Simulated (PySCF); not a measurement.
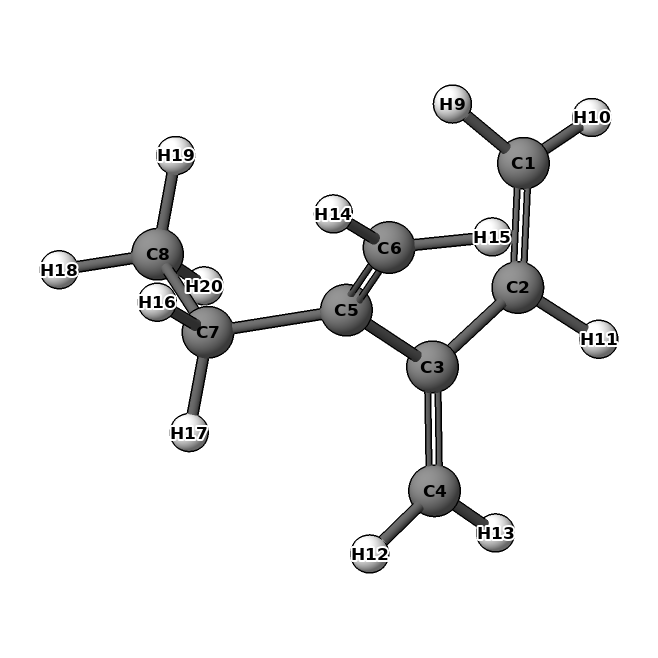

The questions are on isotropic NMR shieldings of the H atoms. Geometry: a frame of a GFN2-xTB molecular-dynamics simulation, not a minimum. Properties computed with GIAO PBE0/pcSseg-1 NMR shielding, non-relativistic, gas phase (PySCF 2.14.0).

**Which H atom is the most shielded (lowest chemical shift)?**

H19 (31.09 ppm).

**Which H atom is the least shielded (highest chemical shift)?**

H11 (24.35 ppm).

**How wide is the range of H shifts?**

6.74 ppm.

Give the isotropic NMR shieldings of the H atoms atom by atom.

| atom | σ (ppm) |
| --- | --- |
| H9 | 25.34 |
| H10 | 25.71 |
| H11 | 24.35 |
| H12 | 25.81 |
| H13 | 26.25 |
| H14 | 25.76 |
| H15 | 26.19 |
| H16 | 28.21 |
| H17 | 29.10 |
| H18 | 31.04 |
| H19 | 31.09 |
| H20 | 29.45 |

Run time: the PBE0/pcSseg-1 NMR shielding run behind this (20 atoms in its input) took 36 s of wall time on one thread of Arm Neoverse V1, with a peak memory of 0.87 GiB. The host was shared with other jobs, which can slow a run.
